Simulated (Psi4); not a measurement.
**C2H4O− (SMILES C[CH][O-]): UBLYP/def2-TZVP**

Aim: the vertical ionisation energy of C2H4O− at UBLYP/def2-TZVP, from 2 runs. 

The results are computed with Psi4 1.11.

2 further runs of the same task are left out: 2 set aside as unsound or not needed.

**1. The structure to begin with**

The species is C2H4O− (7 atoms), meant as a doublet with charge -1. SMILES: `C[CH][O-]`. The coordinates come from a GFN2-xTB relaxation.

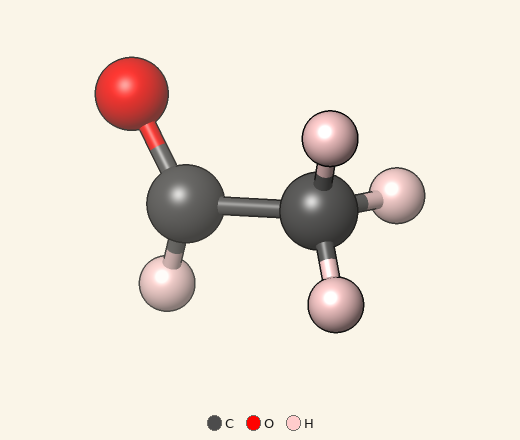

Viewed from a chosen angle; carbon dark grey, oxygen red, hydrogen pink.

**2. Energy and gradient at UBLYP/def2-TZVP**

The input, c2h4o.xyz:

```xyz
7
C2H4O
C     -0.489130     0.403130    -0.073660
C      0.800230    -0.385170     0.075770
O      1.108100    -0.966800     1.209890
H     -1.398900    -0.219570    -0.239960
H     -0.427090     1.093780    -0.927220
H     -0.671930     0.988150     0.831200
H      1.078710    -0.913510    -0.876030
```

The input, c2h4o.py:

```python
import psi4

psi4.set_memory('1600 MB')
psi4.set_num_threads(1)
psi4.set_output_file('psi4.out', False)

with open('c2h4o.xyz') as f:
    atoms = ''.join(f.readlines()[2:])
molecule = psi4.geometry('-1 2\n' + atoms + 'symmetry c1')

psi4.set_options({
    'basis': 'def2-TZVP',
    'reference': 'uks',
    'puream': True,
    'e_convergence': 1e-09,
    'd_convergence': 1e-08,
    'scf_type': 'pk',
    'dft_radial_points': 99,
    'dft_spherical_points': 590,
    'maxiter': 200,
})

energy_value, wavefunction = psi4.gradient('blyp', molecule=molecule, return_wfn=True)
psi4.oeprop(wavefunction, 'DIPOLE', 'QUADRUPOLE', 'MULLIKEN_CHARGES')
print('gradient / Eh bohr^-1')
print(energy_value.np.round(6))
print(f'energy = {wavefunction.energy():.10f} Eh')
for k, v in sorted(psi4.core.scalar_variables().items()):
    print(f'{k:45s} {v:18.10f}')
```

Run with:

```sh
python c2h4o.py
```

psi4.out:

```text
[...]
  Running in c1 symmetry.
[...]
  Nuclear repulsion =   67.269361817629758
[...]
  Multiplicity = 2
[...]
  Nalpha       = 13
  Nbeta        = 12
[...]
    Number of basis functions: 117
[...]
   @UKS iter   1:  -153.13583429648139    1.73236e-02   9.79549e-03 ADIIS/DIIS
[...]
   @UKS iter  14:  -153.80134828571428   -4.83169e-12   4.60532e-09 DIIS
[...]
   @S^2 Observed:                7.525446100E-01
[...]
    Orbital Energies [Eh]
    ---------------------
    Alpha Occupied:
       1A    -18.475393     2A     -9.696629     3A     -9.694571
       4A     -0.624236     5A     -0.437620     6A     -0.268755
       7A     -0.172485     8A     -0.160148     9A     -0.119314
      10A     -0.089514    11A     -0.040849    12A      0.053026
      13A      0.146686
    Alpha Virtual:
      14A      0.198320    15A      0.244718    16A      0.256768
      17A      0.274371    18A      0.320179    19A      0.334226
      20A      0.384233    21A      0.393474    22A      0.423181
      23A      0.461051    24A      0.487295    25A      0.543238
[...]
  @UKS Final Energy:  -153.80134828571428
   => Energetics <=
    Nuclear Repulsion Energy =             67.2693618176297576
    One-Electron Energy =                -347.7917399686314752
    Two-Electron Energy =                 147.7872846709241799
    DFT Exchange-Correlation Energy =     -21.0662548056367704
    Empirical Dispersion Energy =           0.0000000000000000
    VV10 Nonlocal Energy =                  0.0000000000000000
    Total Energy =                       -153.8013482857142833
[...]
  -Total Gradient:
     Atom            X                  Y                   Z
    ------   -----------------  -----------------  -----------------
       1       -0.006738689084    -0.000940674320     0.002020639328
       2       -0.007423890570     0.003381848421    -0.006140624116
       3        0.003900284413    -0.001616739996     0.002609219349
       4        0.009407831916     0.004646248364    -0.000870937670
       5        0.000893962168    -0.002131218695     0.003543087097
       6        0.001580975449    -0.003509610277    -0.005064641956
       7       -0.001623870372     0.000175079825     0.003903401985
[...]
 Multipole Moments:
 ------------------------------------------------------------------------------------
     Multipole            Electronic (a.u.)      Nuclear  (a.u.)        Total (a.u.)
 ------------------------------------------------------------------------------------
 L = 1.  Multiply by 2.5417464519 to convert [e a0] to [Debye]
 Dipole X            :          2.4712286           -3.0330893           -0.5618607
 Dipole Y            :         -1.7045293            2.1037431            0.3992138
 Dipole Z            :          2.2911102           -2.6787977           -0.3876874
 Magnitude           :                                                    0.7907975
 L = 2.  Multiply by 1.3450342976 to convert [e a0^2] to [Debye ang]
 Quadrupole XX       :        -76.0557301           54.8135272          -21.2422029
 Quadrupole XY       :         40.3258226          -38.9093061            1.4165165
[...]
  Mulliken Charges: (a.u.)
   Center  Symbol    Alpha    Beta     Spin     Total
       1     C     2.97185  3.07659 -0.10475 -0.04844
       2     C     3.39244  2.75606  0.63637 -0.14850
       3     O     4.44309  4.13646  0.30663 -0.57955
       4     H     0.61874  0.46109  0.15765 -0.07983
       5     H     0.52985  0.50973  0.02013 -0.03958
       6     H     0.49598  0.49993 -0.00395  0.00408
       7     H     0.54805  0.56013 -0.01208 -0.10819
   Total alpha = 13.00000, Total beta = 12.00000, Total charge = -1.00000
```

Standard output:

```text
gradient / Eh bohr^-1
[[-0.006739 -0.000941  0.002021]
 [-0.007424  0.003382 -0.006141]
 [ 0.0039   -0.001617  0.002609]
 [ 0.009408  0.004646 -0.000871]
 [ 0.000894 -0.002131  0.003543]
 [ 0.001581 -0.00351  -0.005065]
 [-0.001624  0.000175  0.003903]]
energy = -153.8013482857 Eh
CURRENT ENERGY                                   -153.8013482857
CURRENT REFERENCE ENERGY                         -153.8013482857
DD SOLVATION ENERGY                                 0.0000000000
DFT FUNCTIONAL TOTAL ENERGY                      -153.8013482857
DFT TOTAL ENERGY                                 -153.8013482857
DFT VV10 ENERGY                                     0.0000000000
DFT XC ENERGY                                     -21.0662548056
GRID ELECTRONS ALPHA                               13.0000001921
GRID ELECTRONS BETA                                12.0000001131
GRID ELECTRONS TOTAL                               25.0000003051
NUCLEAR REPULSION ENERGY                           67.2693618176
ONE-ELECTRON ENERGY                              -347.7917399686
PCM POLARIZATION ENERGY                             0.0000000000
PE ENERGY                                           0.0000000000
SCF ITERATION ENERGY                             -153.8013482857
SCF ITERATIONS                                     14.0000000000
SCF TOTAL ENERGY                                 -153.8013482857
TWO-ELECTRON ENERGY                               147.7872846709
XC GRID RADIAL POINTS                              99.0000000000
XC GRID SPHERICAL POINTS                          590.0000000000
XC GRID TOTAL POINTS                           390293.0000000000
```

Wall time 41 s (1 thread of Intel Xeon 6975P-C (Granite Rapids), shared host); peak memory 0.71 GiB.

**3. Singlet neutral C2H4O, same level**

The input, c2h4o.inp:

```
memory 1600 MB

molecule mol {
  C     -0.489130     0.403130    -0.073660
  C      0.800230    -0.385170     0.075770
  O      1.108100    -0.966800     1.209890
  H     -1.398900    -0.219570    -0.239960
  H     -0.427090     1.093780    -0.927220
  H     -0.671930     0.988150     0.831200
  H      1.078710    -0.913510    -0.876030
  symmetry c1
}

set {
  puream true
  e_convergence 1e-09
  d_convergence 1e-08
  scf_type pk
  dft_radial_points 99
  dft_spherical_points 590
}

e_tot, wfn = gradient("blyp/def2-TZVP", return_wfn=True)
oeprop(wfn, "LOWDIN_CHARGES", "QUADRUPOLE", "DIPOLE", title="BLYP")
```

Run with:

```sh
psi4 -n 1 c2h4o.inp c2h4o.out
```

c2h4o.out:

```text
[...]
  Running in c1 symmetry.
[...]
  Nuclear repulsion =   67.269361817629758
[...]
  Multiplicity = 1
[...]
  Nalpha       = 12
  Nbeta        = 12
[...]
    Number of basis functions: 117
[...]
   @RKS iter   1:  -153.43201748404934   -2.78860e-01   7.81150e-03 ADIIS/DIIS
[...]
   @RKS iter  12:  -153.82083699025310   -4.09273e-12   6.65653e-09 DIIS
[...]
    Orbital Energies [Eh]
    ---------------------
    Doubly Occupied:
       1A    -18.783777     2A    -10.013591     3A     -9.927840
       4A     -0.911806     5A     -0.681142     6A     -0.528462
       7A     -0.419864     8A     -0.393371     9A     -0.377608
      10A     -0.346975    11A     -0.308896    12A     -0.215885
[...]
  @RKS Final Energy:  -153.82083699025310
   => Energetics <=
    Nuclear Repulsion Energy =             67.2693618176297576
    One-Electron Energy =                -341.4213929758697645
    Two-Electron Energy =                 141.0975040183188867
    DFT Exchange-Correlation Energy =     -20.7663098503319894
    Empirical Dispersion Energy =           0.0000000000000000
    VV10 Nonlocal Energy =                  0.0000000000000000
    Total Energy =                       -153.8208369902530990
[...]
  -Total Gradient:
     Atom            X                  Y                   Z
    ------   -----------------  -----------------  -----------------
       1       -0.007085737253    -0.021179235730    -0.003300336312
       2        0.028844099375     0.086863729048    -0.069086783222
       3        0.007917378455    -0.055115369584     0.080385096532
       4       -0.013821258724     0.004220413117    -0.000733470293
       5        0.000426386973    -0.000083368142     0.000804264235
       6        0.001646621434    -0.001610683789    -0.002802734176
       7       -0.017930889150    -0.013090601260    -0.005265983303
[...]
 Multipole Moments:
 ------------------------------------------------------------------------------------
     Multipole            Electronic (a.u.)      Nuclear  (a.u.)        Total (a.u.)
 ------------------------------------------------------------------------------------
 L = 1.  Multiply by 2.5417464519 to convert [e a0] to [Debye]
 Dipole X            :          2.4751183           -3.0330893           -0.5579710
 Dipole Y            :         -1.6142234            2.1037431            0.4895197
 Dipole Z            :          1.7883020           -2.6787977           -0.8904956
 Magnitude           :                                                    1.1592858
 L = 2.  Multiply by 1.3450342976 to convert [e a0^2] to [Debye ang]
 Quadrupole XX       :        -68.6769966           54.8135272          -13.8634694
 Quadrupole XY       :         39.4604376          -38.9093061            0.5511315
[...]
```

Run time: 26 s. Hardware: 1 thread of Intel Xeon 6975P-C (Granite Rapids), shared host; peak memory 0.71 GiB.

**4. Results**

Level: UBLYP/def2-TZVP.

```
                                           quantity          value
                       doublet C2H4O−: total energy  -153.80135 Eh
 doublet C2H4O−: HOMO energy (highest over α and β)        3.99 eV
  doublet C2H4O−: LUMO energy (lowest over α and β)        5.16 eV
                               doublet C2H4O−: ⟨S²⟩          0.753
           doublet C2H4O−: largest force on an atom     0.541 eV/Å
                singlet neutral C2H4O: total energy  -153.82084 Eh
               singlet neutral C2H4O: dipole moment         2.95 D
                 singlet neutral C2H4O: HOMO energy       -5.87 eV
                 singlet neutral C2H4O: LUMO energy       -3.06 eV
               singlet neutral C2H4O: HOMO–LUMO gap        2.82 eV
    singlet neutral C2H4O: largest force on an atom     5.897 eV/Å
vertical detachment energy (to the singlet neutral)      -0.530 eV
```

In words: The species is unbound against losing an electron at this level, by 0.53 eV (−51.2 kJ/mol); missing correlation or diffuse functions can give that sign where the real anion is bound. The largest force (doublet C2H4O−) is 0.54 eV/Å: the shape isn't a stationary point for this species at this level. Only the singlet of the ionised species was computed; a triplet could lie lower. Mulliken charges (doublet C2H4O−) run from -0.58 on O3 to +0.00 on H6. The HOMO (doublet C2H4O−) lies at positive energy, 3.99 eV, as semi-local functionals often give for anions; only total energies tell whether the electron is bound.
